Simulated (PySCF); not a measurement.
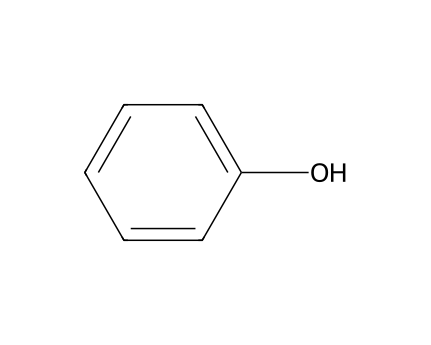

Source: calculation with PySCF.

2D structure.

**Give its SMILES.**

Oc1ccccc1

**What is the molecular formula?**

C6H6O.

**An optimisation with PBE0-D3(BJ)/def2-SVP gave a structure of which point group?**

Cs.

The PBE0-D3(BJ)/def2-SVP geometry optimisation behind this (13 atoms in its input) took 27 s on one thread (processor not recorded).
